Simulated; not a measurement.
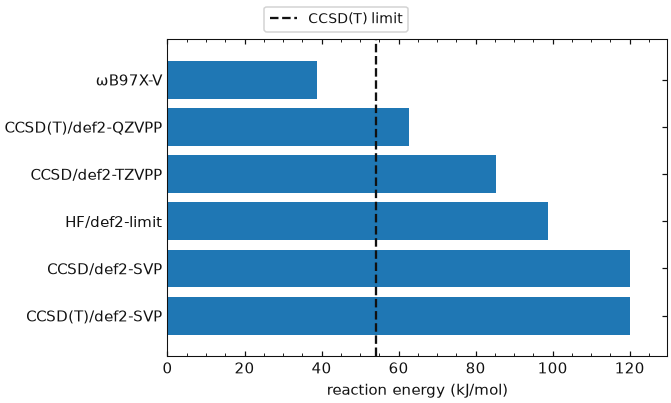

Electronic reaction energy of K₂ ([K][K]) + H₂O (O) → KHO ([OH][K]) + KH ([KH]) (SMILES in brackets) at several levels (functionals in def2-TZVPP unless a basis is named), isolated molecules at PBE0-D4 triple-zeta geometries, minima by their frequencies, no zero-point or thermal terms. The line is frozen-core CCSD(T) at the basis limit (MP2 extrapolated from triple and quadruple zeta, plus CCSD(T) less MP2 in a smaller set). The distance of CCSD(T)/def2-QZVPP, CCSD/def2-TZVPP, CCSD/def2-SVP and CCSD(T)/def2-SVP to the limit includes basis error. The limit lies 31.5 kJ/mol from CCSD(T)/def2-TZVPP, so the line itself is uncertain by a part of that.

**What do zero-point energy and temperature add?**

Zero-point change −20.5 kJ/mol; at 298.15 K and 1 bar the CCSD(T) limit plus thermal terms gives an enthalpy of reaction of 32.9 and a free energy of 34.5 kJ/mol (harmonic PBE0-D4 modes, ideal gas).

**Give the values.**

```
             level  kJ/mol  less CCSD(T) limit
           ωB97X-V    38.9               −15.1
CCSD(T)/def2-QZVPP    62.6                 8.6
   CCSD/def2-TZVPP    85.2                31.1
     HF/def2-limit    98.8                44.8
     CCSD/def2-SVP   120.0                65.9
  CCSD(T)/def2-SVP   120.2                66.1
     CCSD(T) limit    54.0                 0.0
```

Caveats: no scalar relativity up to krypton; outer-core shells are correlated without core-valence functions, which makes the correlated values less sure.
